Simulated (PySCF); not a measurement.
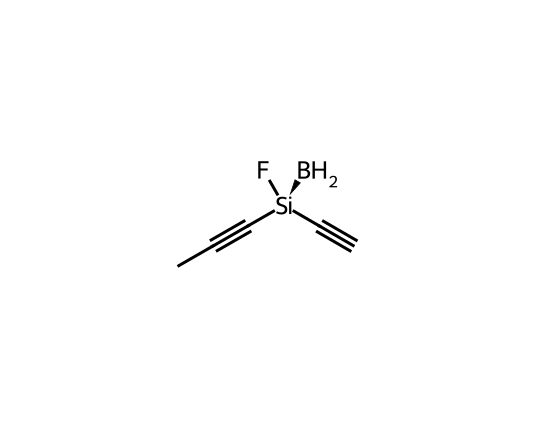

(Drawn from a calculation with PySCF.)

Skeletal drawing of a molecule.

> Write the SMILES.

B[Si@@](F)(C#C)C#CC

> What is the molecular formula?

C5H6BFSi.

> An optimisation with GFN2-xTB gave a structure of which point group?

C1.

Timing: the TDDFT CAM-B3LYP/def2-SVPD run behind this (14 atoms in its input) took 47 s (wall time) on one thread of Arm Neoverse V2, with a peak memory of 0.98 GiB. The host was shared with other jobs, which can slow a run.
